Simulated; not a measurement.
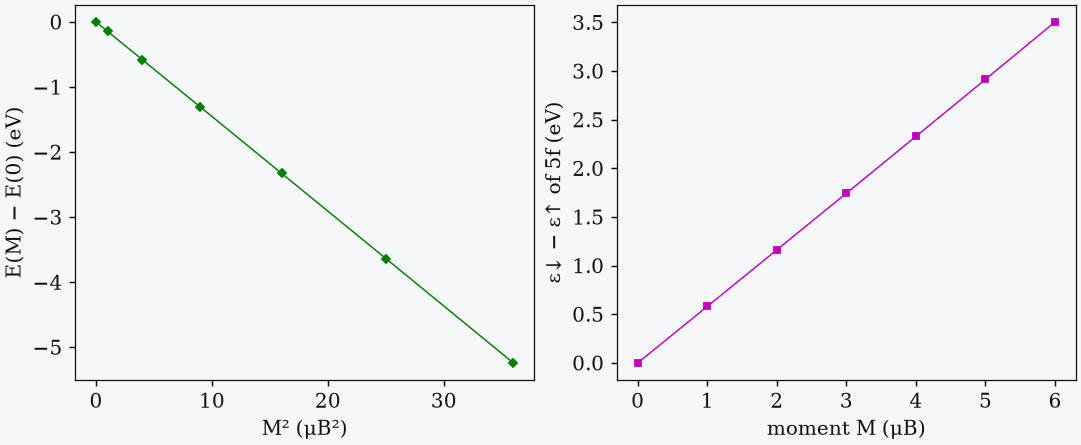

For Bk³⁺ in [Rn] 5f8, the spin moment of the 5f shell is fixed at a series of values. Computed with the in-house radial solver: scalar-relativistic Kohn-Sham, PBEsol, spin-polarised, spherical densities, finite nucleus. The plot shows the energy and the exchange splitting.

Describe both curves.

Answer. The energy falls with the moment, to −5.24 eV at M = 6 μB, the largest moment run, in line with Hund's first rule (at fractional spins the functional's fractional-spin error adds to the fall). A fit E = −I M²/4 gives an exchange integral I of about 0.58 eV, and the exchange splitting grows nearly in proportion to M, to 3.51 eV (0.58 eV per μB).

Run times: 7 timed runs behind this needed 0.43 s of wall time each, on one thread (processor not recorded).
